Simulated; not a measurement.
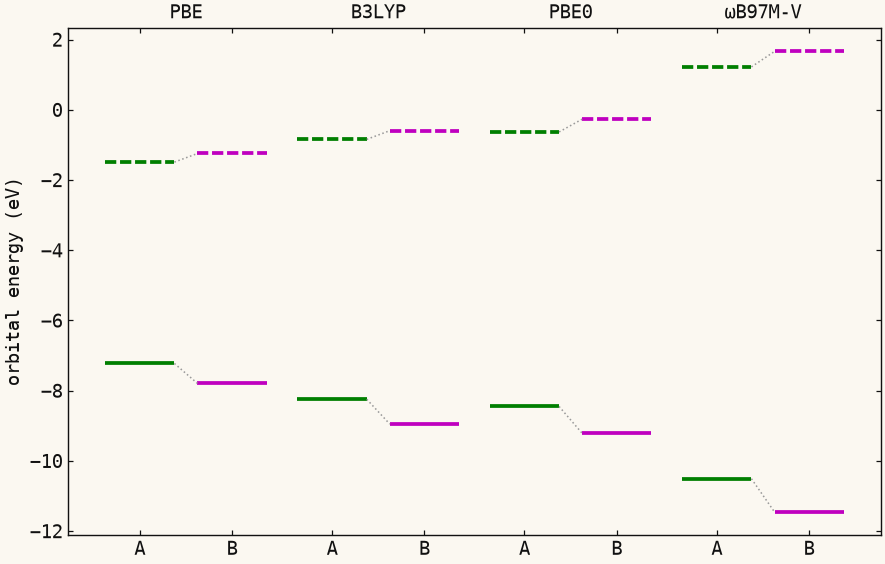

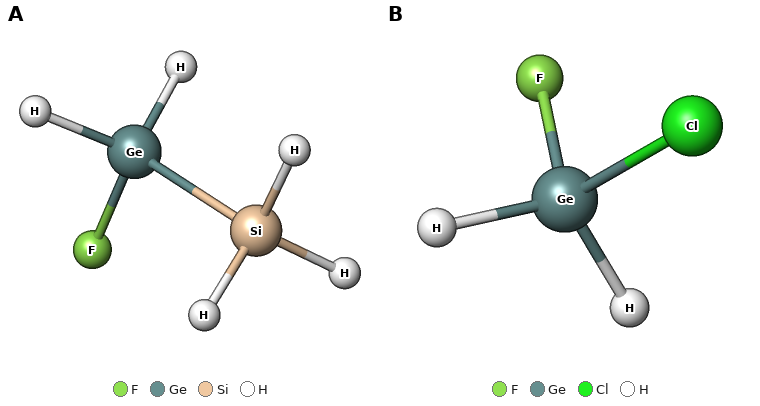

One change: A, GeSiH₅F (SMILES [F][GeH2][SiH3]), becomes B, GeH₂ClF (SMILES [F][GeH2][Cl]). SiH₃ on Ge is replaced by Cl. HOMO (solid) and LUMO (dashed) computed in def2-TZVPP at PBE0-D4/def2-TZVP geometries, both minima by their frequencies, gas phase. Empty levels above zero depend strongly on the basis.

Q: What does the change do to HOMO and LUMO?

A: PBE: the HOMO falls by 0.57 eV, the LUMO rises by 0.25 eV, and the separation goes from 5.74 to 6.55 eV. B3LYP: the HOMO falls by 0.71 eV, the LUMO rises by 0.25 eV, and the separation goes from 7.40 to 8.36 eV. PBE0: the HOMO falls by 0.76 eV, the LUMO rises by 0.36 eV, and the separation goes from 7.82 to 8.95 eV. ωB97M-V: the HOMO falls by 0.95 eV, the LUMO rises by 0.44 eV, and the separation goes from 11.73 to 13.12 eV.

Q: Do the functionals agree on the effect?

A: They agree on the direction for both levels; the HOMO shift lies between −0.95 and −0.57 eV and the LUMO shift between 0.25 and 0.44 eV, while the separations themselves differ by up to 6.6 eV between functionals.
